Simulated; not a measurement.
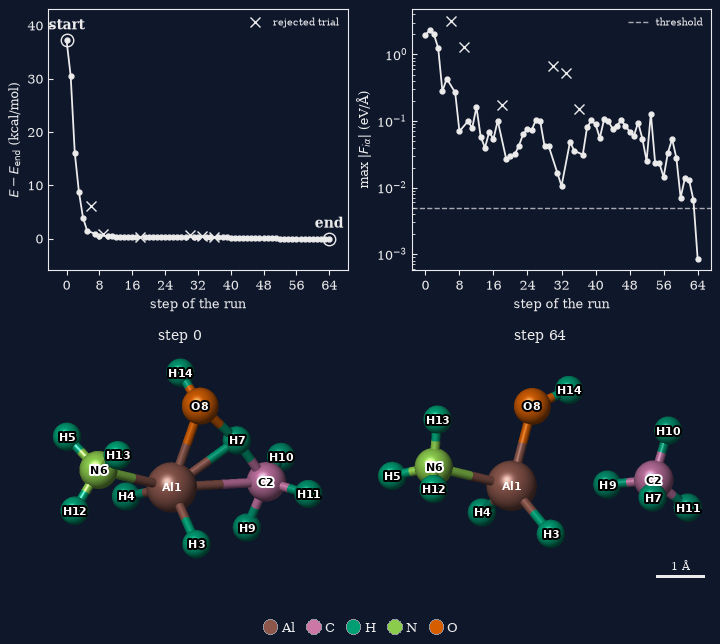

First and last geometry of a relaxation of CH10AlNO (started from a transition state, displaced along its imaginary mode), with the history of the run. Style: ball-and-stick. Shown at a tilt.

These are results of an electronic-structure code, RKS PBE0-D4/def2-TZVP, not measurements.

The input:
```yaml
crystal:
  periodic: [false, false, false]
  atoms:
    - {symbol: Al, position_ang: [-0.348034, 0.181397, -0.217163]}
    - {symbol: C, position_ang: [1.182256, -1.148932, -1.296449]}
    - {symbol: H, position_ang: [-1.549038, -0.845061, -0.525056]}
    - {symbol: H, position_ang: [-0.091120, 1.545729, -1.025642]}
    - {symbol: H, position_ang: [-1.084665, 1.904617, 1.694821]}
    - {symbol: N, position_ang: [-1.506708, 1.076535, 1.282276]}
    - {symbol: H, position_ang: [1.183221, -0.712500, -0.137132]}
    - {symbol: O, position_ang: [0.932088, -0.221160, 1.046937]}
    - {symbol: H, position_ang: [0.565351, -0.768325, -2.143801]}
    - {symbol: H, position_ang: [2.221287, -0.978284, -1.617695]}
    - {symbol: H, position_ang: [0.998161, -2.225579, -1.264032]}
    - {symbol: H, position_ang: [-2.410902, 1.335064, 0.898742]}
    - {symbol: H, position_ang: [-1.658236, 0.393720, 2.019565]}
    - {symbol: H, position_ang: [1.566338, 0.462779, 1.284731]}
basis:
  gaussian: {orbitals: def2-TZVP}
hamiltonian: {xc: pbe0, dispersion: d4}
relax: {f_tol: 0.005, max_steps: 200}
```

Run as
```bash
dft run in.yaml --threads 8 --pin off --events-out ev --progress --plain --max-ram 19148MiB
```

Did the run converge, and what did it change?

Answer. It converged. The atom that moves furthest after the best rigid fit is H7 (1.69 Å). By element the largest moves are H 1.69 Å, C 0.71 Å, O 0.62 Å, Al 0.58 Å, N 0.55 Å. Some distances before and after: H7–O8 1.306 → 3.330 Å, Al1–H7 1.775 → 3.125 Å, Al1–C2 2.297 → 3.571 Å, Al1–H9 2.334 → 3.118 Å. Bonds break, among them: Al1–C2 (2.30 → 3.57 Å), Al1–H7 (1.77 → 3.12 Å). Among the angles between lasting bonds that change: H7–C2–H9 126.3° → 109.9°, H3–Al1–N6 89.8° → 102.9°, H4–Al1–N6 94.9° → 103.0°. Among other motions, groups turn about Al1–O8 by about 100°, Al1–N6 by about 50°. Over 58 accepted moves (64 points after the start) the energy falls by 37.2 kcal/mol. The largest force component goes from 1.9 to 0.00086 eV/Å. The line search rejected the trial steps at points 6, 9, 18, 30, 33, 36 of the run, counted from 0.

The PBE0-D4/def2-TZVP run behind this (14 atoms in its input) took 96 s of wall time on 8 threads of Arm Neoverse V1. The host was shared, and the program was a development build.
